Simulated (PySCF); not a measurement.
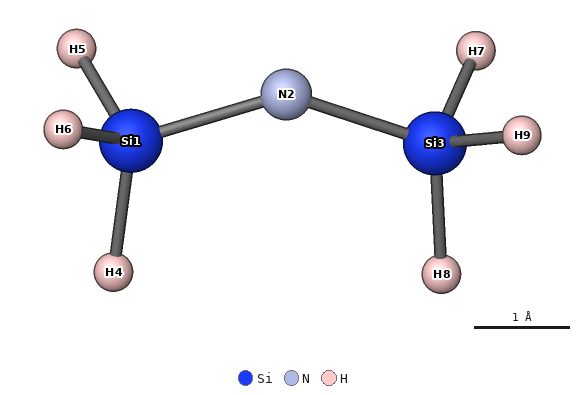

The input geometry (ball-and-stick view, seen on its broad side; atoms are numbered from 1 in the order of the input).

# Si$_{2}$NH$_{6}$: single-point calculation

The run: single-point calculation of Si$_{2}$NH$_{6}$, multiplicity 4. Method and program: RPA (PBE)/cc-pVDZ, UKS (PySCF 2.14.0).

The geometry is that of the parent species in another charge or spin state. The geometry comes from this level: PBE0-D4/def2-TZVP.

Input (job.py):
```python
from pyscf import gto, dft
from pyscf.gw.urpa import URPA

system = gto.M(
    atom='start.xyz',
    max_memory=1860,
    verbose=3,
    spin=3,
    basis='cc-pvdz',
)

mf = dft.UKS(system)
mf.xc = 'pbe'
mf.grids.level = 4
mf.conv_tol = 1e-12
mf.kernel()

rpa = URPA(mf, frozen=11)
rpa.kernel()
e_exx = mf.to_hf().energy_tot(mf.make_rdm1())
energy = e_exx + rpa.e_corr
print('E(%s) = %.9f' % ('PBE', energy))
```

File start.xyz:
```
9
H6NSi2
Si    -0.774000     1.094500    -0.884000
N      0.224400     0.477800     0.374000
Si     0.765200    -1.055200     0.937300
H     -1.664400     0.094300    -1.538200
H      0.163300     1.647100    -1.901700
H     -1.607900     2.192700    -0.329500
H      2.187500    -1.161100     0.507000
H      0.011800    -2.229300     0.412900
H      0.694200    -1.060900     2.422000
```

Run as:
```bash
OMP_NUM_THREADS=1 python job.py
```

What the program printed:
```
WARN: HOMO -0.0449090695025434 >= LUMO -0.296023161799728

WARN: HOMO -0.037610070805445 >= LUMO -0.232775213503569

WARN: HOMO -0.0444484530680285 >= LUMO -0.25244085149356

WARN: HOMO -0.0427775754799646 >= LUMO -0.239734362896482

WARN: HOMO -0.0451599211264568 >= LUMO -0.243485749958203

WARN: HOMO -0.0446516075554673 >= LUMO -0.242817269868056

WARN: HOMO -0.0445823150861488 >= LUMO -0.242527318993177

WARN: HOMO -0.0445991209399832 >= LUMO -0.242529113509299

WARN: HOMO -0.0446020183236584 >= LUMO -0.242529245884138

WARN: HOMO -0.0445955926261203 >= LUMO -0.242528000272236

WARN: HOMO -0.0445968270563624 >= LUMO -0.242528076007555

WARN: HOMO -0.04459648241692 >= LUMO -0.242527630385436

WARN: HOMO -0.0445964254900684 >= LUMO -0.242527640440386

WARN: HOMO -0.0445965489561293 >= LUMO -0.242527811298402

WARN: HOMO -0.0445965155919241 >= LUMO -0.242527783371658

WARN: HOMO -0.0445965108259156 >= LUMO -0.242527759579433

WARN: HOMO -0.0445965140151263 >= LUMO -0.242527774965251

WARN: HOMO -0.0445965140211433 >= LUMO -0.242527774670849

WARN: HOMO -0.0445965139162445 >= LUMO -0.242527774519002

WARN: HOMO -0.0445965137404398 >= LUMO -0.242527774361046

WARN: HOMO -0.0445965140531284 >= LUMO -0.242527774796589

WARN: HOMO -0.0445965141028566 >= LUMO -0.242527774640827

WARN: HOMO -0.0445965144287319 >= LUMO -0.242527775089697

WARN: HOMO -0.0445965131620594 >= LUMO -0.242527772213843

converged SCF energy = -636.695008203772  <S^2> = 3.7563427  2S+1 = 4.0031701
E(URPA) = -636.167561982762  E_corr = -0.693140634334033  E_hf = -635.474421348428
E(PBE) = -636.167926468
```

Key numbers:

```csv
quantity,value
outcome,converged
total energy,−636.167926 hartree
SCF energy,−636.695008 hartree
correlation energy,−0.693141 hartree
basis functions,80
⟨S²⟩,3.756
hardware,"1 thread of Arm Neoverse V1, 24 GiB of memory available, shared host"
wall time,40 s
peak memory,0.41 GiB
```
